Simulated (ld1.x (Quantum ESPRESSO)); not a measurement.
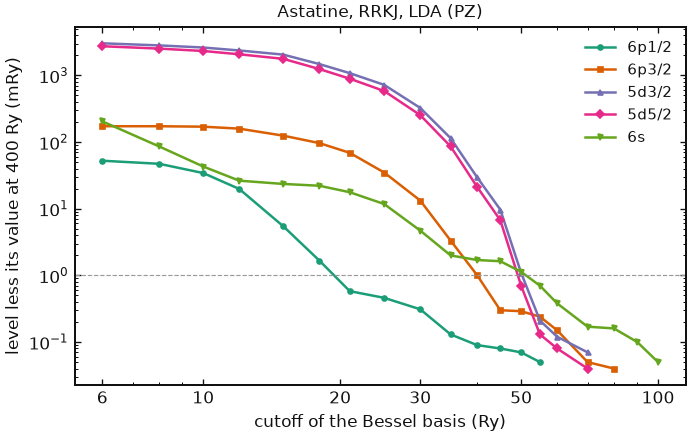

The pseudo-atom Hamiltonian at the reference potential is diagonalised in spherical Bessel functions (20 bohr box) up to the cutoff. Curves: distance of each valence level from its value at 400 Ry.

```json
{
  "Element": "At",
  "Generator": "ld1.x (Quantum ESPRESSO) 7.5",
  "Type": "norm-conserving RRKJ (Kleinman–Bylander form)",
  "Functional": "LDA (PZ)",
  "Relativity": "fully relativistic",
  "Frozen core": "[Xe] 4f14",
  "Valence charge": "17",
  "Reference configuration": "5d10 6s1.5 6p5.5",
  "Partial waves": "6p (bound): rc 1.75 bohr; 5d (bound): rc 1.78 bohr; 6s (bound): rc 1.65 bohr",
  "Local potential": "the s channel",
  "Core correction": "none"
}
```

### At which cutoff does each level come within 1 mRy for good?

6p1/2: 21 Ry; 6p3/2: 45 Ry; 5d3/2: 55 Ry; 5d5/2: 50 Ry; 6s: 55 Ry.

### What cutoffs are needed for 10 mRy and 1 mRy in the sum of levels?

55 Ry and 70 Ry, on the ladder of cutoffs that was run.

Run time: the calculation behind this took 1.9 s of wall time on one thread (processor not recorded).
